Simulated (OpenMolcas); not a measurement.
# H2S (hydrogen sulfide): a chain of runs

We compute a series of 9 runs (HF/pcseg-0, CASSCF(8,6)/pcseg-0, CASPT2(8,6)/pcseg-0, CASPT2[IPEA 0](8,6)/pcseg-0, SC-NEVPT2(8,6)/pcseg-0, PC-NEVPT2(8,6)/pcseg-0, MC-PDFT[tPBE](8,6)/pcseg-0, MRCI(8,6)/pcseg-0, and more) of H2S (hydrogen sulfide). 

The calculation is run with OpenMolcas 26.06.

## (1) The system as given

H2S has 3 atoms, charge 0, and is taken as a singlet. As SMILES, `S`. The S1–H2 distance was set to 3.353 Å, away from the relaxed value. At this shape a bond of the SMILES string is far longer than usual.

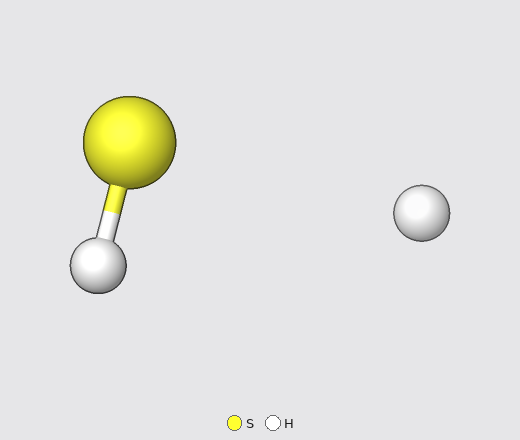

Viewed from a chosen angle; sulfur yellow, hydrogen white.

## (2) The energy at HF/pcseg-0 (run 1)

The input, step1.input:

```
* H2S Hartree-Fock
&GATEWAY
BasLib=$CurrDir
Coord
3
angstrom
S        1.091911      -2.198084       0.366152
H        0.097900       0.997700       0.162400
H        0.003011      -2.634584      -0.284048
Basis=pcseg-0
Group=NoSym
&SEWARD
&SCF
PrOrbitals=1 1
```

The basis set pcseg-0 is read from a file made from the Basis Set Exchange's data (not shown).

The run is started by

```
$ export MOLCAS_MEM=1860
$ pymolcas step1.input > step1.log
```

The log of the run:

```text
--- Start Module: gateway ---
[...]
--- Stop Module: gateway /rc=_RC_ALL_IS_WELL_ ---
--- Start Module: seward ---
[...]
      Basis functions           17
--- Stop Module: seward /rc=_RC_ALL_IS_WELL_ ---
--- Start Module: scf ---
[...]
       Convergence after  11 Iterations
[...]
::    Total SCF energy                               -397.9260361601
[...]
      Total spin, S                                     0.0000000000
[...]
      Total electronic charge=   18.000000
      Total            charge=   -0.000000
[...]
      Dipole Moment (debye):
      Origin of the operator (angstrom)=    1.0301   -2.1163    0.3408
                   X= -1.3792E+00               Y= -2.6935E-01               Z= -7.9281E-01           Total=  1.6135E+00
      Quadrupole Moment (debye*angstrom):
[...]
--- Stop Module: scf /rc=_RC_ALL_IS_WELL_ ---
[...]
```

It took 1.6 s on 1 thread of Arm Neoverse V1, shared host; peak memory 0.37 GiB.

## (3) The energy at CASSCF(8,6)/pcseg-0 (run 2)

The input, step2.inp:

```
&GATEWAY
 BasLib
 $CurrDir
 Coord
 3
 angstrom
 S        1.091911      -2.198084       0.366152
 H        0.097900       0.997700       0.162400
 H        0.003011      -2.634584      -0.284048
 Basis
 pcseg-0
 Group
 NoSym

&SEWARD

&RASSCF
 FileOrb
 $CurrDir/step1.ScfOrb
 Spin
 1
 Nactel
 8 0 0
 Inactive
 5
 Ras2
 6
 OrbListing
 Nothing
```

The basis set pcseg-0 is read from a file made from the Basis Set Exchange's data (not shown).

The run is started by

```
$ export MOLCAS_MEM=1860
$ pymolcas step2.inp > step2.log
```

The log of the run:

```text
--- Start Module: gateway ---
[...]
--- Stop Module: gateway /rc=_RC_ALL_IS_WELL_ ---
--- Start Module: seward ---
[...]
      Basis functions           17
--- Stop Module: seward /rc=_RC_ALL_IS_WELL_ ---
--- Start Module: rasscf ---
[...]
      Number of active orbitals                  6
[...]
      Spin quantum number                      0.0
[...]
      Active orbitals                            6
[...]
      Number of CSFs                           105
[...]
      Number of root(s) required                 1
[...]
      Convergence after  9 iterations
[...]
      printout of CI-coefficients larger than  0.05 for root  1
      energy=    -398.091458
      conf/sym  111111     Coeff  Weight
             1  222200  -0.76998 0.59287
             3  222020   0.62535 0.39106
            52  202202   0.09137 0.00835
            54  202022  -0.07459 0.00556
      Natural orbitals and occupation numbers for root  1
      sym 1:   1.998674   1.971152   1.999628   1.204755   0.795366   0.030426
      ************************************************************************************************************************
      *                                                    Final results                                                     *
[...]
::    RASSCF root number  1 Total energy:   -398.09145841
[...]
      Total electronic charge=   18.000000
      Total            charge=   -0.000000
[...]
      Dipole Moment (debye):
      Origin of the operator (angstrom)=    1.0301   -2.1163    0.3408
                   X= -1.1910E+00               Y= -5.0743E-01               Z= -7.1441E-01           Total=  1.4786E+00
      Quadrupole Moment (debye*angstrom):
[...]
--- Stop Module: rasscf /rc=_RC_ALL_IS_WELL_ ---
[...]
```

It took 1.7 s on 1 thread of Arm Neoverse V1, shared host; peak memory 0.37 GiB.

Run 3 isn't shown in full; the table further down has it.

## (4) The energy at CASPT2[IPEA 0](8,6)/pcseg-0 (run 4)

The input, step4.inp:

```
&GATEWAY
 BasLib
 $CurrDir
 Coord
 3
 angstrom
 S        1.091911      -2.198084       0.366152
 H        0.097900       0.997700       0.162400
 H        0.003011      -2.634584      -0.284048
 Basis
 pcseg-0
 Group
 NoSym

&SEWARD

&RASSCF
 FileOrb
 $CurrDir/step2.RasOrb
 Spin
 1
 Nactel
 8 0 0
 Inactive
 5
 Ras2
 6
 OrbListing
 Nothing

&CASPT2
 IPEA
 0
 Imaginary
 0.1
 Frozen
 5
```

The basis set pcseg-0 is read from a file made from the Basis Set Exchange's data (not shown).

The run is started by

```
$ export MOLCAS_MEM=1860
$ pymolcas step4.inp > step4.log
```

The log of the run:

```text
--- Start Module: gateway ---
[...]
--- Stop Module: gateway /rc=_RC_ALL_IS_WELL_ ---
[...]
      Basis functions           17
[...]
--- Start Module: rasscf ---
[...]
      Number of active orbitals                  6
[...]
      Spin quantum number                      0.0
[...]
      Active orbitals                            6
[...]
      Number of CSFs                           105
[...]
      Number of root(s) required                 1
[...]
      Convergence after  4 iterations
[...]
      printout of CI-coefficients larger than  0.05 for root  1
      energy=    -398.091458
      conf/sym  111111     Coeff  Weight
             1  222200  -0.76998 0.59287
             3  222020   0.62535 0.39106
            52  202202   0.09137 0.00835
            54  202022  -0.07459 0.00556
      Natural orbitals and occupation numbers for root  1
      sym 1:   1.998674   1.971152   1.999628   1.204755   0.795366   0.030426
      ************************************************************************************************************************
      *                                                    Final results                                                     *
[...]
::    RASSCF root number  1 Total energy:   -398.09145841
[...]
      Total electronic charge=   18.000000
      Total            charge=   -0.000000
[...]
      Dipole Moment (debye):
      Origin of the operator (angstrom)=    1.0301   -2.1163    0.3408
                   X= -1.1910E+00               Y= -5.0743E-01               Z= -7.1441E-01           Total=  1.4786E+00
      Quadrupole Moment (debye*angstrom):
[...]
--- Stop Module: rasscf /rc=_RC_ALL_IS_WELL_ ---
--- Start Module: caspt2 ---
[...]
 ###    WARNING: User changed nr of frozen orbitals.                         ###
 ###############################################################################
[...]
      E2 (Variational):          -0.0267789511
      Total energy:            -398.1182373587
[...]
      Reference weight:           0.99018
[...]
::    CASPT2 Root  1     Total energy:   -398.11823736
[...]
--- Stop Module: caspt2 /rc=_RC_ALL_IS_WELL_ ---
[...]
```

Wall time 1.8 s (1 thread of Arm Neoverse V1, shared host); peak memory 0.37 GiB.

Runs 5 to 8 aren't shown in full; the table further down has their settings and results.

## (5) A single-point energy at MRACPF(8,6)/pcseg-0 (run 9)

The input, step9.inp:

```
&gateway
 baslib = $CurrDir
 coord
 3
 angstrom
 S        1.091911      -2.198084       0.366152
 H        0.097900       0.997700       0.162400
 H        0.003011      -2.634584      -0.284048
 basis = pcseg-0
 group = NoSym

&seward

&rasscf
 fileorb = $CurrDir/step2.RasOrb
 spin = 1
 nactel = 8 0 0
 inactive = 5
 ras2 = 6
 orblisting = Nothing

&motra
 lumorb
 frozen = 5

&guga
 electrons = 8
 spin = 1
 inactive = 0
 active = 6
 ciall = 1

&mrci
 acpf
```

The basis set pcseg-0 is read from a file made from the Basis Set Exchange's data (not shown).

The run is started by

```
$ export MOLCAS_MEM=1860
$ pymolcas step9.inp > step9.log
```

The log of the run:

```text
--- Start Module: gateway ---
[...]
--- Stop Module: gateway /rc=_RC_ALL_IS_WELL_ ---
[...]
      Basis functions           17
[...]
      Number of active orbitals                  6
[...]
      Spin quantum number                      0.0
[...]
      Active orbitals                            6
[...]
      Number of CSFs                           105
[...]
      Number of root(s) required                 1
[...]
      Convergence after  4 iterations
[...]
      printout of CI-coefficients larger than  0.05 for root  1
      energy=    -398.091458
      conf/sym  111111     Coeff  Weight
             1  222200  -0.76998 0.59287
             3  222020   0.62535 0.39106
            52  202202   0.09137 0.00835
            54  202022  -0.07459 0.00556
      Natural orbitals and occupation numbers for root  1
      sym 1:   1.998674   1.971152   1.999628   1.204755   0.795366   0.030426
      ************************************************************************************************************************
      *                                                    Final results                                                     *
[...]
::    RASSCF root number  1 Total energy:   -398.09145841
[...]
      Dipole Moment (debye):
      Origin of the operator (angstrom)=    1.0301   -2.1163    0.3408
                   X= -1.1910E+00               Y= -5.0743E-01               Z= -7.1441E-01           Total=  1.4786E+00
      Quadrupole Moment (debye*angstrom):
[...]
      *** WARNING: Default frozen orbitals is overwritten by user input.
      *** Default values:   5
[...]
--- Start Module: guga ---
[...]
--- Stop Module: guga /rc=_RC_ALL_IS_WELL_ ---
--- Start Module: mrci ---
[...]
       USE THE DEFAULT ACPF G-VALUE GFAC=  0.25000000000000000
[...]
    MR ACPF CALCULATION.
[...]
            REFERENCE CI ENERGY:  -398.09145841
[...]
        ACPF CORRELATION ENERGY:    -0.03146942
                    ACPF ENERGY:  -398.12292782
[...]
      Total electronic charge=   18.000000
      Total            charge=    0.000000
[...]
  ACPF State   1     Total energy:   -398.12292782
[...]
--- Stop Module: mrci /rc=_RC_ALL_IS_WELL_ ---
[...]
```

It took 1.9 s on 1 thread of Arm Neoverse V1, shared host; peak memory 0.37 GiB.

## (6) Overview of the runs

```
run                        level   active rule  inactive  energy (Eh)  dipole moment (D) of the reference  wall time
  1                   HF/pcseg-0             –         –  -397.926036                                1.61      1.6 s
  2          CASSCF(8,6)/pcseg-0  full valence         5  -398.091458                                1.48      1.7 s
  3          CASPT2(8,6)/pcseg-0  full valence         5  -398.117803                                1.48      1.7 s
  4  CASPT2[IPEA 0](8,6)/pcseg-0  full valence         5  -398.118237                                1.48      1.8 s
  5       SC-NEVPT2(8,6)/pcseg-0  full valence         5  -398.114936                                1.48      1.8 s
  6       PC-NEVPT2(8,6)/pcseg-0  full valence         5  -398.115155                                1.48      1.8 s
  7   MC-PDFT[tPBE](8,6)/pcseg-0  full valence         5  -398.577358                                1.48      1.9 s
  8            MRCI(8,6)/pcseg-0  full valence         5  -398.122607                                1.48        2 s
  9          MRACPF(8,6)/pcseg-0  full valence         5  -398.122928                                1.48      1.9 s
```

## (7) Results

```
                                                  quantity          value
                  run 9, MRACPF(8,6)/pcseg-0: total energy  -398.12293 Eh
run 9, MRACPF(8,6)/pcseg-0: dipole moment (CASSCF density)         1.48 D
```

**Reading.** Below the HF energy at the same shape and in the same basis (pcseg-0): CASSCF(8,6) -165.4 mEh; CASPT2(8,6) -191.8 mEh; CASPT2[IPEA 0](8,6) -192.2 mEh; SC-NEVPT2(8,6) -188.9 mEh; PC-NEVPT2(8,6) -189.1 mEh; MRCI(8,6) -196.6 mEh. Active-space methods hold only the correlation inside their space unless a perturbation or CI step follows. In run 1 a closed-shell determinant meets a far-stretched bond, which it describes badly. All runs together took 16 s, the longest 2 s.
